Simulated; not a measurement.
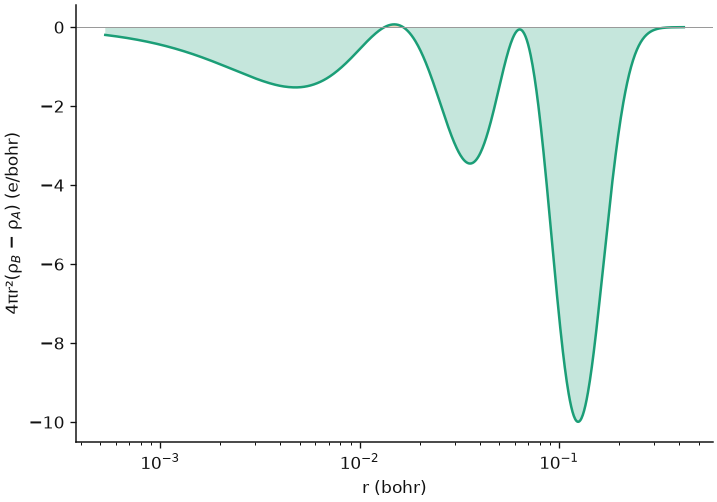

Two charge states of americium were computed: Am⁸³⁺ in [Ne] 3s2; Am⁸⁴⁺ in [Ne] 3s1. All numbers are computed, not measured: scalar-relativistic Kohn-Sham, PBE, spin-unpolarised, spherical densities, finite nucleus (the in-house radial solver).

The plot shows the radial density of run B less that of run A; on the logarithmic r axis, areas aren't charges.

### Assign A and B and describe the change of the density.

A is Am⁸³⁺ in [Ne] 3s2; B is Am⁸⁴⁺ in [Ne] 3s1. B holds hardly more charge than A anywhere and 1.0 electrons fewer where it is negative (most at r = 0.12 bohr), a net change of −1. The energy of B less that of A is 13.06 keV.

Timing: two timed runs behind this needed 0.06 s of wall time each, on one thread (processor not recorded).
